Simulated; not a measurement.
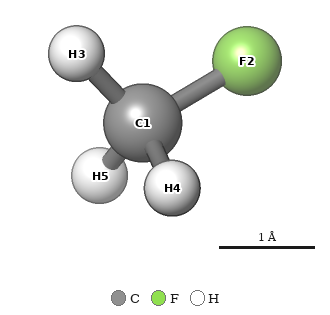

*The input geometry (ball-and-stick view, seen at a tilt; atoms are numbered from 1 in the order of the input).*

Bond lengths as drawn: C–F 1.36 Å and C–H 1.09 Å.

## Single-point calculation, with input and output: CH3F

- system: CH3F
- method: PBE/pcseg-1, RKS, dispersion D3(BJ)-ATM

### Input file
```yaml
crystal:
  periodic: [false, false, false]
  atoms:
    - symbol: C
      position_ang: [-0.799190, 0.627040, 0.118810]
    - symbol: F
      position_ang: [-0.888570, -0.471780, -0.679090]
    - symbol: H
      position_ang: [-1.208240, 1.483000, -0.412260]
    - symbol: H
      position_ang: [0.249580, 0.805930, 0.351040]
    - symbol: H
      position_ang: [-1.355420, 0.441310, 1.034310]
basis:
  gaussian:
    orbitals: pcseg-1.json
    ghost_atoms: [{symbol: Li, position_ang: [0.994530, -0.673990, -0.059640]}, {symbol: Na, position_ang: [3.007320, -2.211510, -0.353170]}]
hamiltonian: {xc: pbe, dispersion: d3bjatm}
```

Run on 1 thread of Intel Xeon @ 2.50GHz (Skylake/Cascade Lake), 189 GiB of memory available, shared host.

Launch command:
```bash
dft run molecule.yaml --threads 1 --pin off --max-ram 2610MiB --events-out events.jsonl --progress --plain --runs-dir runs
```

### What the program printed
```
Functional definition: PBE
  name "PBE"
  parameter kappa = 0.804
  parameter beta = 0.06672455060314922
  exchange = pbe_x(kappa = kappa, mu = beta*pi^2/3)
  correlation = pbe_c(beta = beta)
696 factors; their error is unknown
mean field evaluation 1: about -3794.2976 eV, gradient 3.7e1 eV
mean field evaluation 2: about -3792.1262 eV, gradient 4.7e1 eV
mean field evaluation 4: about -3797.6186 eV, gradient 1.1e0 eV
mean field evaluation 8: about -3797.5881 eV, gradient 2.7e-2 eV
mean field -3797.58812965 eV, -139.5587896669 hartree, gradient 4.7e-5 eV, S^2 0.000000; 0 other end points of the search recorded, 0 dependent functions left out
reference -3797.58819213 eV, -139.5587919631 hartree; 9, 9 occupied and 53, 53 virtual orbitals, 696 factors
Total energy: -3797.62340040 eV, -139.5600858432 hartree
```

### Results in brief

| quantity | value |
| --- | --- |
| outcome | converged |
| total energy | −139.560086 hartree |
| SCF energy | −139.558792 hartree |
| dispersion energy | −0.001294 hartree |
| basis functions | 62 |
| SCF solution under orbital rotations | stable |
| wall time | 1.9 s |
| peak memory | 0.11 GiB |
